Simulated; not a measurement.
# Dielectric response of MgO (001) films, part 5 of 6

How well do thin rocksalt MgO (001) films screen a perpendicular field?

Plane-wave DFT, PBEsol, built-in PAW (the session's first sound run).

So far. Step 29 (Single point on the relaxed film, 16 atoms, units 8): The gap is 3.75 eV, with the valence edge 5.26 eV and the conduction edge 1.50 eV under the upper vacuum level. Step 30 (Single point, 16 atoms, units 8, field 0.05 V/Å): The dipole is 0.0310 e·Å, and the gap on the mesh 3.574 eV.

**31. Single point, 16 atoms, units 8, field -0.05 V/Å**

The input, input.yaml:

```yaml
crystal:
  lattice:
    - [2.97691955, 0.0, 0.0]
    - [0.0, 2.97691955, 0.0]
    - [0.0, 0.0, 32.735]
  atoms:
    - { symbol: Mg, position: [0.5, 0.5, 0.2752733484] }
    - { symbol: O, position: [0.0, 0.0, 0.2738469826] }
    - { symbol: Mg, position: [0.0, 0.0, 0.3388675852] }
    - { symbol: O, position: [0.5, 0.5, 0.3391119751] }
    - { symbol: Mg, position: [0.5, 0.5, 0.4034223067] }
    - { symbol: O, position: [0.0, 0.0, 0.4033824964] }
    - { symbol: Mg, position: [0.0, 0.0, 0.4677961453] }
    - { symbol: O, position: [0.5, 0.5, 0.4678049906] }
    - { symbol: Mg, position: [0.5, 0.5, 0.532203855] }
    - { symbol: O, position: [0.0, 0.0, 0.5321950096] }
    - { symbol: Mg, position: [0.0, 0.0, 0.5965776935] }
    - { symbol: O, position: [0.5, 0.5, 0.5966175037] }
    - { symbol: Mg, position: [0.5, 0.5, 0.6611324147] }
    - { symbol: O, position: [0.0, 0.0, 0.6608880248] }
    - { symbol: Mg, position: [0.0, 0.0, 0.7247266514] }
    - { symbol: O, position: [0.5, 0.5, 0.7261530171] }
kpoints:
  mp_grid: { grid: [10, 10, 1] }
hamiltonian:
  xc: pbesol
scf:
  occupations: { method: fixed }
  convergence: { dr2_threshold: 1.0e-10 }
efield:
  axis: 3
  dipole_correction: true
  ramp_position: 0.97
  ramp_width: 0.06
  amplitude: -0.05
output:
  write_potential: true
  write_density: true
  volumetric_format: npy
```

Command:

```console
dft run input.yaml --threads 4 --pin off --max-ram 16384MiB --backend cpu --events-out ev --progress --plain --runs-dir out
```

Numbers of over 12 decimals in the logs are rounded to 6 here.

The program printed:

```text
[...]
Crystal: 16 atoms, lattice volume = 290.099 Å³
Basis set: ecut = 420 eV, 5473 PW (Γ)
Bands: 80, of which v1, the nominal top of the filled ones, is band 64 counted from 1 (63 counted from 0)
Symmetry: 8 space group operations
k-points: 21 of 100
[...]
k-point 0: bands = [... 60 lower, 1.4896, 1.4896, 1.6322, 1.6322, 5.2060, 5.5017, 6.5602, 6.8443, ... 12 higher]
  k-point 1: bands = [... 60 lower, 1.3969, 1.4693, 1.5344, 1.6126, 5.4515, 5.7592, 6.8375, 7.0926, ... 12 higher]
  k-point 2: bands = [... 60 lower, 1.3126, 1.3849, 1.4075, 1.5602, 6.0089, 6.3341, 7.4419, 7.8435, ... 12 higher]
  k-point 20: bands = [... 60 lower, 0.1631, 0.1785, 0.8920, 1.1140, 10.0518, 10.3062, 10.6979, 10.6979, ... 12 higher]
[key lines of the parts left out:]
SCF converged after 13 iterations
Free energy (F): -19805.852178 eV
Fermi energy:    1.632242 eV
Dipole field:    D = -0.019349 V/Å  (p = -0.031020 e·Å, saw-weighted, corrected)
```

Run time: 17 s. Hardware: 4 threads of Arm Neoverse V2, shared host; peak memory 0.92 GiB.

The dipole is -0.0310 e·Å, and the gap on the mesh 3.574 eV.

**32. Response with the atoms held, 16 atoms, units 8**

This step: plane-wave DFT, PBEsol, built-in PAW; response to a field along the normal, atoms held.

Local field over the applied field, running mean. From the potentials at -0.05 and 0.05 V/Å; running mean over 2.105 Å, taken twice. Local field over applied field against z:

```csv
z (Å),local field over applied field
6,0.943
8,0.479
10,0.271
12,0.306
14,0.307
16,0.308
18,0.308
20,0.307
22,0.291
24,0.322
26,0.829
28,0.995
```

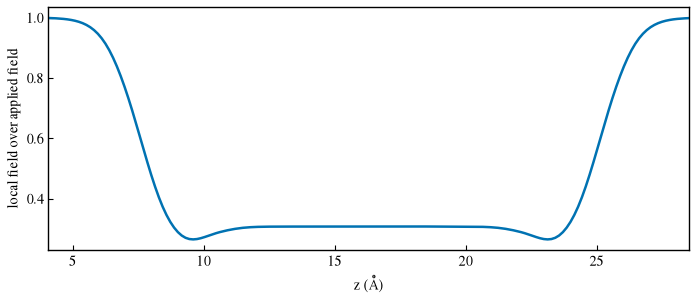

Local field over applied field, plotted against z.

The induced dipole is that of a conductor 12.67 Å thick.

**33. Field on, atoms free, 16 atoms, units 8, field 0.05 V/Å**

This step: plane-wave DFT, PBEsol, built-in PAW.

The same pair of relaxations in the field for this thickness.

input.yaml, as its differences from that of step 31:

```diff
@@ -34,3 +34,6 @@
   ramp_width: 0.06
-  amplitude: -0.05
+  amplitude: 0.05
+relax:
+  f_tol: 0.0006
+  max_steps: 70
 output:
```

The program printed:

```text
[...]
Crystal: 16 atoms, lattice volume = 290.099 Å³
Basis set: ecut = 420 eV, 5473 PW (Γ), exchange–correlation on 40×40×450 points (8 copies of the dense FFT grid, shifted against one another)
Bands: 80, of which v1, the nominal top of the filled ones, is band 64 counted from 1 (63 counted from 0)
Symmetry: 8 space group operations
k-points: 21 of 100
[...]
- { symbol: Mg, position: [0, 0.0, 0.467821] }
    - { symbol: O, position: [0.5, 0.5, 0.467775] }
    - { symbol: Mg, position: [0.5, 0.5, 0.532237] }
    - { symbol: O, position: [0, 0.0, 0.532173] }
    - { symbol: Mg, position: [0, 0.0, 0.596617] }
    - { symbol: O, position: [0.5, 0.5, 0.596602] }
    - { symbol: Mg, position: [0.5, 0.5, 0.661177] }
    - { symbol: O, position: [0, 0.0, 0.660882] }
    - { symbol: Mg, position: [0, 0.0, 0.724776] }
    - { symbol: O, position: [0.5, 0.5, 0.726129] }
[key lines of the parts left out:]
SCF converged after 5 iterations
Free energy (F): -19805.852332 eV
Fermi energy:    1.588003 eV
Dipole field:    D = 0.024910 V/Å  (p = 0.039936 e·Å, saw-weighted, corrected)
```

The job ended after 36 s (4 threads; peak memory 0.75 GiB; 2.4 min of CPU time).

The relaxation took 4 steps and lowered the energy by 2.2e-4 eV; the largest force on the free atoms ends at 2.2e-4 eV/Å.

The dipole is 0.0399 e·Å, and the gap on the mesh 3.701 eV.

**34. Field on, atoms free, 16 atoms, units 8, field -0.05 V/Å**

The opposite sign, again from the field-free geometry; the difference of the two cancels what relaxes without a field.

input.yaml, as its differences from that of step 33:

```diff
@@ -34,3 +34,3 @@
   ramp_width: 0.06
-  amplitude: 0.05
+  amplitude: -0.05
 relax:
```

The program printed:

```text
[...]
Crystal: 16 atoms, lattice volume = 290.099 Å³
Basis set: ecut = 420 eV, 5473 PW (Γ), exchange–correlation on 40×40×450 points (8 copies of the dense FFT grid, shifted against one another)
Bands: 80, of which v1, the nominal top of the filled ones, is band 64 counted from 1 (63 counted from 0)
Symmetry: 8 space group operations
k-points: 21 of 100
[...]
- { symbol: Mg, position: [0, 0.0, 0.467763] }
    - { symbol: O, position: [0.5, 0.5, 0.467827] }
    - { symbol: Mg, position: [0.5, 0.5, 0.532178] }
    - { symbol: O, position: [0, 0.0, 0.532224] }
    - { symbol: Mg, position: [0, 0.0, 0.596558] }
    - { symbol: O, position: [0.5, 0.5, 0.596653] }
    - { symbol: Mg, position: [0.5, 0.5, 0.661120] }
    - { symbol: O, position: [0, 0.0, 0.660928] }
    - { symbol: Mg, position: [0, 0.0, 0.724711] }
    - { symbol: O, position: [0.5, 0.5, 0.726210] }
[key lines of the parts left out:]
SCF converged after 8 iterations
Free energy (F): -19805.852332 eV
Fermi energy:    1.588030 eV
Dipole field:    D = -0.024904 V/Å  (p = -0.039925 e·Å, saw-weighted, corrected)
```

Elapsed: 39 s, on 4 threads; peak memory 0.8 GiB.

The relaxation took 4 steps and lowered the energy by 2.2e-4 eV; the largest force on the free atoms ends at 5.4e-4 eV/Å.

The dipole is -0.0399 e·Å, and the gap on the mesh 3.701 eV.

**35. Response with the atoms relaxed, 16 atoms, units 8**

This step: plane-wave DFT, PBEsol, built-in PAW; response to a field along the normal, atoms relaxed.

Local field over the applied field, running mean. From the potentials at -0.05 and 0.05 V/Å; running mean over 2.105 Å, taken twice. Table of local field over applied field by z:

```csv
z (Å),local field over applied field
6,0.948
8,0.354
10,0.0446
12,0.103
14,0.0935
16,0.0957
18,0.0944
20,0.0981
22,0.0676
24,0.138
26,0.818
28,0.996
```

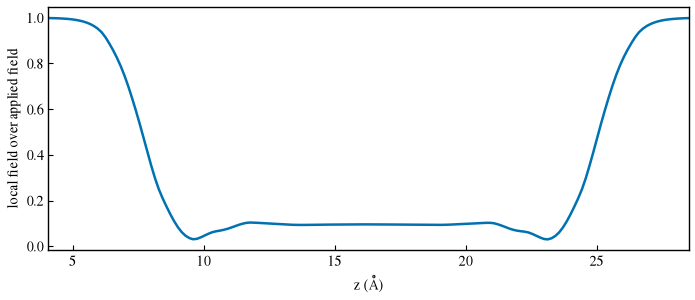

Local field over applied field, plotted against z.

The induced dipole is that of a conductor 16.31 Å thick.

**36. Relaxation, 20 atoms, units 10**

This step: plane-wave DFT, PBEsol, built-in PAW.

System of this step: MgO (001), 10 units. The cell holds 20 atoms: 10 Mg and 10 O. Cell: a = 2.977 Å, b = 2.977 Å, c = 36.945 Å, α = 90.0°, β = 90.0°, γ = 90.0°. It derives from MgO (rocksalt MgO). Vacuum lies along c.

The next thickness, treated alike, so that differences show the interior and the faces cancel.

The input, input.yaml:

```yaml
crystal:
  lattice:
    - [2.97691955, 0.0, 0.0]
    - [0.0, 2.97691955, 0.0]
    - [0.0, 0.0, 36.945]
  atoms:
    - { symbol: Mg, position: [0.5, 0.5, 0.2436053593] }
    - { symbol: O, position: [0.0, 0.0, 0.2436053593] }
    - { symbol: Mg, position: [0.0, 0.0, 0.3005819461] }
    - { symbol: O, position: [0.5, 0.5, 0.3005819461] }
    - { symbol: Mg, position: [0.5, 0.5, 0.357558533] }
    - { symbol: O, position: [0.0, 0.0, 0.357558533] }
    - { symbol: Mg, position: [0.0, 0.0, 0.4145351198] }
    - { symbol: O, position: [0.5, 0.5, 0.4145351198] }
    - { symbol: Mg, position: [0.5, 0.5, 0.4715117066] }
    - { symbol: O, position: [0.0, 0.0, 0.4715117066] }
    - { symbol: Mg, position: [0.0, 0.0, 0.5284882934] }
    - { symbol: O, position: [0.5, 0.5, 0.5284882934] }
    - { symbol: Mg, position: [0.5, 0.5, 0.5854648802] }
    - { symbol: O, position: [0.0, 0.0, 0.5854648802] }
    - { symbol: Mg, position: [0.0, 0.0, 0.642441467] }
    - { symbol: O, position: [0.5, 0.5, 0.642441467] }
    - { symbol: Mg, position: [0.5, 0.5, 0.6994180539] }
    - { symbol: O, position: [0.0, 0.0, 0.6994180539] }
    - { symbol: Mg, position: [0.0, 0.0, 0.7563946407] }
    - { symbol: O, position: [0.5, 0.5, 0.7563946407] }
kpoints:
  mp_grid: { grid: [10, 10, 1] }
hamiltonian:
  xc: pbesol
scf:
  occupations: { method: fixed }
  convergence: { dr2_threshold: 1.0e-09 }
efield:
  axis: 3
  dipole_correction: true
  ramp_position: 0.97
  ramp_width: 0.06
relax:
  f_tol: 0.003
  max_steps: 100
output:
  write_potential: true
  write_density: true
  volumetric_format: npy
```

The program printed:

```text
[...]
Crystal: 20 atoms, lattice volume = 327.408 Å³
Basis set: ecut = 420 eV, 6207 PW (Γ), exchange–correlation on 40×40×500 points (8 copies of the dense FFT grid, shifted against one another)
Bands: 100, of which v1, the nominal top of the filled ones, is band 80 counted from 1 (79 counted from 0)
Symmetry: 8 space group operations
k-points: 21 of 100
[...]
- { symbol: O, position: [0.5, 0.5, 0.528529] }
    - { symbol: Mg, position: [0.5, 0.5, 0.585590] }
    - { symbol: O, position: [0, 0.0, 0.585583] }
    - { symbol: Mg, position: [0, 0.0, 0.642627] }
    - { symbol: O, position: [0.5, 0.5, 0.642662] }
    - { symbol: Mg, position: [0.5, 0.5, 0.699824] }
    - { symbol: O, position: [0, 0.0, 0.699608] }
    - { symbol: Mg, position: [0, 0.0, 0.756170] }
    - { symbol: O, position: [0.5, 0.5, 0.757434] }
[key lines of the parts left out:]
SCF converged after 8 iterations
Free energy (F): -24757.594277 eV
Fermi energy:    2.318019 eV
Dipole field:    D = -0.000000 V/Å  (p = -0.000000 e·Å, saw-weighted, corrected)
Work function:   Φ+ = 5.2559 eV   Φ− = 5.2559 eV
```

It took 60 s on 4 threads; peak memory 0.99 GiB.

Running mean over 2.105 Å of the planar mean; the ramp of the sawtooth is left out. The electron's electrostatic potential energy less the highest filled level by z:

```csv
z (Å),electron's electrostatic potential energy less the highest filled level (eV)
4,5.26
6,5.23
8,-0.561
10,-5.12
12,-5.06
14,-5.08
16,-5.08
18,-5.09
20,-5.09
22,-5.09
24,-5.08
26,-5.13
28,-4.84
30,4.94
32,5.25
```

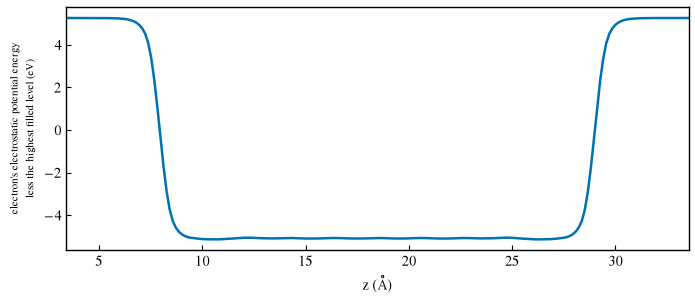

Electron's electrostatic potential energy less the highest filled level against z.

The relaxation took 4 steps and lowered the energy by 0.020 eV; the largest force on the free atoms ends at 0.0010 eV/Å.

The gap is 3.76 eV, with the valence edge 5.26 eV and the conduction edge 1.49 eV under the upper vacuum level.

**37. Comparing the runs**

Times are for 4 threads of Arm Neoverse V2, shared host. Results by setting:

```csv
no.,units,gap by band count (eV),"ionisation energy, upper face (eV)","electron affinity, upper face (eV)",time,memory (GiB)
1,3,3.551,5.271,1.720,8.7 s,0.38
2,4,3.645,5.271,1.626,14 s,0.45
3,5,3.696,5.265,1.570,17 s,0.52
4,6,3.726,5.262,1.536,22 s,0.61
5,8,3.754,5.258,1.504,39 s,0.78
6,10,3.764,5.256,1.492,60 s,0.99
```

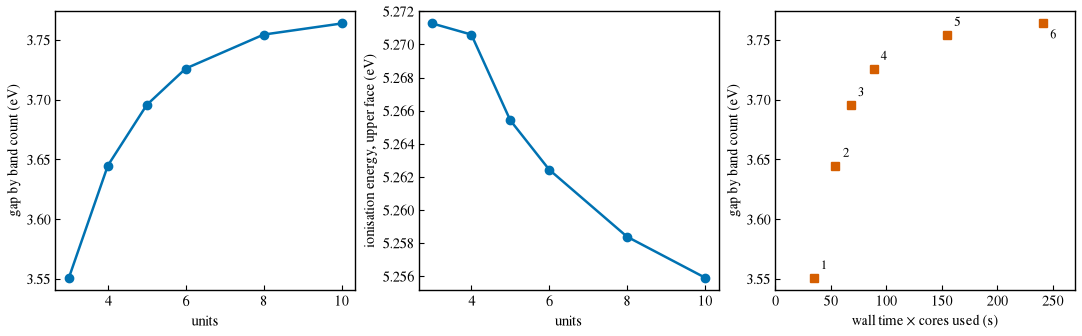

The series as plots; the last panel sets the first result against cost, with the runs numbered as in the table.

The valence density, planar mean (3) oscillates, so the rows of the table below give means over windows of 2.5 Å about each position, cut where the curve ends. Its maxima inside the range that stand out by 2 % of the span (Å: e/Å³): 9.0: 2.26, 11.1: 2.28, 13.2: 2.26. Its minima: 10.1: 0.153, 12.1: 0.153.

The runs together. Valence density, planar mean against z; means over each step:

```csv
z (Å),3 (e/Å³),4 (e/Å³),5 (e/Å³),6 (e/Å³),8 (e/Å³),10 (e/Å³)
5.0,8.9e-5,8.9e-5,9.1e-5,9.0e-5,9.2e-5,9.2e-5
7.5,0.164,0.168,0.170,0.170,0.169,0.172
10.0,1.04,1.04,1.04,1.04,1.04,1.04
12.5,0.905,0.903,0.905,0.904,0.903,0.901
15.0,0.0542,0.765,0.768,0.768,0.767,0.766
17.5,4.0e-5,0.0153,0.725,0.750,0.750,0.750
20.0,0,1.4e-5,0.00480,0.701,0.803,0.804
```

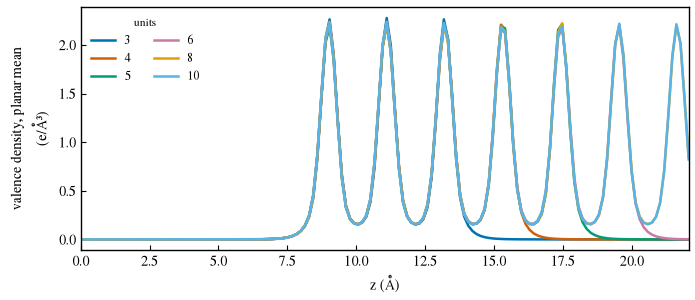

Valence density, planar mean, plotted against z.

**38. Single point on the relaxed film, 20 atoms, units 10**

The next thickness, treated alike, so that differences show the interior and the faces cancel.

The input, input.yaml:

```yaml
crystal:
  lattice:
    - [2.97691955, 0.0, 0.0]
    - [0.0, 2.97691955, 0.0]
    - [0.0, 0.0, 36.945]
  atoms:
    - { symbol: Mg, position: [0.5, 0.5, 0.2438299883] }
    - { symbol: O, position: [0.0, 0.0, 0.2425661962] }
    - { symbol: Mg, position: [0.0, 0.0, 0.3001757728] }
    - { symbol: O, position: [0.5, 0.5, 0.3003924384] }
    - { symbol: Mg, position: [0.5, 0.5, 0.3573734796] }
    - { symbol: O, position: [0.0, 0.0, 0.35733834] }
    - { symbol: Mg, position: [0.0, 0.0, 0.4144101293] }
    - { symbol: O, position: [0.5, 0.5, 0.4144169578] }
    - { symbol: Mg, position: [0.5, 0.5, 0.4714720126] }
    - { symbol: O, position: [0.0, 0.0, 0.4714707102] }
    - { symbol: Mg, position: [0.0, 0.0, 0.5285279877] }
    - { symbol: O, position: [0.5, 0.5, 0.5285292903] }
    - { symbol: Mg, position: [0.5, 0.5, 0.5855898707] }
    - { symbol: O, position: [0.0, 0.0, 0.5855830425] }
    - { symbol: Mg, position: [0.0, 0.0, 0.6426265201] }
    - { symbol: O, position: [0.5, 0.5, 0.6426616599] }
    - { symbol: Mg, position: [0.5, 0.5, 0.6998242269] }
    - { symbol: O, position: [0.0, 0.0, 0.6996075614] }
    - { symbol: Mg, position: [0.0, 0.0, 0.7561700116] }
    - { symbol: O, position: [0.5, 0.5, 0.7574338038] }
kpoints:
  mp_grid: { grid: [10, 10, 1] }
hamiltonian:
  xc: pbesol
scf:
  occupations: { method: fixed }
  convergence: { dr2_threshold: 1.0e-09 }
efield:
  axis: 3
  dipole_correction: true
  ramp_position: 0.97
  ramp_width: 0.06
output:
  eigenvalues: true
  dos: { projected: true, e_range: [-7, 7] }
  write_potential: true
  write_density: true
  volumetric_format: npy
checkpoint:
  write: end10.run
  compress: false
  write_wavefunctions: false
```

The program printed:

```text
[...]
Crystal: 20 atoms, lattice volume = 327.408 Å³
Basis set: ecut = 420 eV, 6207 PW (Γ)
Bands: 100, of which v1, the nominal top of the filled ones, is band 80 counted from 1 (79 counted from 0)
Symmetry: 8 space group operations
k-points: 21 of 100
[...]
k-point 0: bands = [... 76 lower, 2.2725, 2.2725, 2.3180, 2.3180, 6.0813, 6.0953, 7.2287, 7.6325, ... 16 higher]
  k-point 1: bands = [... 76 lower, 2.1945, 2.2532, 2.2538, 2.2920, 6.3374, 6.3426, 7.5895, 7.8287, ... 16 higher]
  k-point 2: bands = [... 76 lower, 2.0811, 2.1120, 2.1994, 2.2195, 6.9048, 6.9069, 8.3079, 8.5195, ... 16 higher]
  k-point 20: bands = [... 76 lower, 0.9221, 0.9221, 1.7365, 1.7365, 10.9126, 10.9126, 11.3910, 11.3910, ... 16 higher]
[key lines of the parts left out:]
SCF converged after 10 iterations
Free energy (F): -24757.594283 eV
Fermi energy:    2.317990 eV
Dipole field:    D = -0.000000 V/Å  (p = -0.000000 e·Å, saw-weighted, corrected)
Work function:   Φ+ = 5.2560 eV   Φ− = 5.2560 eV
```

Elapsed: 26 s, on 4 threads; peak memory 1.2 GiB.

Running mean over 2.105 Å of the planar mean; the ramp of the sawtooth is left out. Electron's electrostatic potential energy less the highest filled level against z:

```csv
z (Å),electron's electrostatic potential energy less the highest filled level (eV)
4,5.26
6,5.23
8,-0.561
10,-5.12
12,-5.06
14,-5.08
16,-5.08
18,-5.09
20,-5.09
22,-5.09
24,-5.08
26,-5.13
28,-4.84
30,4.94
32,5.25
```

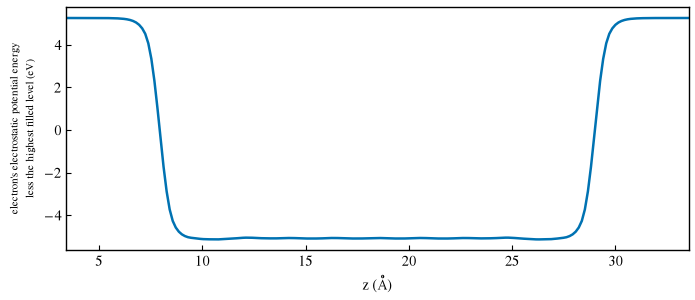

Electron's electrostatic potential energy less the highest filled level against z.

The gap is 3.76 eV, with the valence edge 5.26 eV and the conduction edge 1.49 eV under the upper vacuum level.

**39. Single point, 20 atoms, units 10, field 0.05 V/Å**

input.yaml, as its differences from that of step 38:

```diff
@@ -32,3 +32,3 @@
   occupations: { method: fixed }
-  convergence: { dr2_threshold: 1.0e-09 }
+  convergence: { dr2_threshold: 1.0e-10 }
 efield:
@@ -38,5 +38,4 @@
   ramp_width: 0.06
+  amplitude: 0.05
 output:
-  eigenvalues: true
-  dos: { projected: true, e_range: [-7, 7] }
   write_potential: true
@@ -44,5 +43 @@
   volumetric_format: npy
-checkpoint:
-  write: end10.run
-  compress: false
-  write_wavefunctions: false
```

The program printed:

```text
[...]
Crystal: 20 atoms, lattice volume = 327.408 Å³
Basis set: ecut = 420 eV, 6207 PW (Γ)
Bands: 100, of which v1, the nominal top of the filled ones, is band 80 counted from 1 (79 counted from 0)
Symmetry: 8 space group operations
k-points: 21 of 100
[...]
k-point 0: bands = [... 76 lower, 2.2497, 2.2497, 2.3982, 2.3982, 5.9072, 6.2653, 7.1997, 7.4728, ... 16 higher]
  k-point 1: bands = [... 76 lower, 2.1857, 2.2273, 2.2993, 2.3786, 6.1521, 6.5243, 7.5279, 7.7145, ... 16 higher]
  k-point 2: bands = [... 76 lower, 2.0778, 2.1516, 2.1603, 2.3264, 6.7092, 7.0993, 8.1561, 8.5054, ... 16 higher]
  k-point 20: bands = [... 76 lower, 0.9377, 0.9527, 1.5930, 1.8799, 10.7527, 11.0720, 11.3758, 11.3758, ... 16 higher]
[key lines of the parts left out:]
SCF converged after 13 iterations
Free energy (F): -24757.595237 eV
Fermi energy:    2.398228 eV
Dipole field:    D = 0.021091 V/Å  (p = 0.038162 e·Å, saw-weighted, corrected)
```

The job ended after 28 s (4 threads; peak memory 1.2 GiB).

The dipole is 0.0382 e·Å, and the gap on the mesh 3.509 eV.

**40. Atoms held, 20 atoms, units 10, field -0.05 V/Å**

input.yaml, as its differences from that of step 39:

```diff
@@ -38,3 +38,3 @@
   ramp_width: 0.06
-  amplitude: 0.05
+  amplitude: -0.05
 output:
```

The program printed:

```text
[...]
Crystal: 20 atoms, lattice volume = 327.408 Å³
Basis set: ecut = 420 eV, 6207 PW (Γ)
Bands: 100, of which v1, the nominal top of the filled ones, is band 80 counted from 1 (79 counted from 0)
Symmetry: 8 space group operations
k-points: 21 of 100
[...]
k-point 0: bands = [... 76 lower, 2.2497, 2.2497, 2.3982, 2.3982, 5.9072, 6.2653, 7.1997, 7.4728, ... 16 higher]
  k-point 1: bands = [... 76 lower, 2.1857, 2.2273, 2.2993, 2.3786, 6.1521, 6.5243, 7.5279, 7.7145, ... 16 higher]
  k-point 2: bands = [... 76 lower, 2.0778, 2.1516, 2.1603, 2.3264, 6.7092, 7.0993, 8.1561, 8.5054, ... 16 higher]
  k-point 20: bands = [... 76 lower, 0.9377, 0.9527, 1.5930, 1.8799, 10.7527, 11.0720, 11.3758, 11.3758, ... 16 higher]
[key lines of the parts left out:]
SCF converged after 13 iterations
Free energy (F): -24757.595237 eV
Fermi energy:    2.398227 eV
Dipole field:    D = -0.021091 V/Å  (p = -0.038162 e·Å, saw-weighted, corrected)
```

Run time: 28 s. Hardware: 4 threads; peak memory 1.2 GiB.

The dipole is -0.0382 e·Å, and the gap on the mesh 3.509 eV.

(Continued in part 6 of 6.)

[Logs are printed without paths, hosts, clocks, repeated set-up lines and the standing remarks that a program may print on its own settings, such as how far it seeks lower states.]

[Hosts, paths, dates, database ids (printed as entryN), source tags and the programs' standing remarks are cut or masked in the printed files.]

[Maps of the electrostatic potential energy from the program leave out the sawtooth potential of an applied field or a dipole correction, so their vacuum need not be flat; planar profiles and work functions include it.]
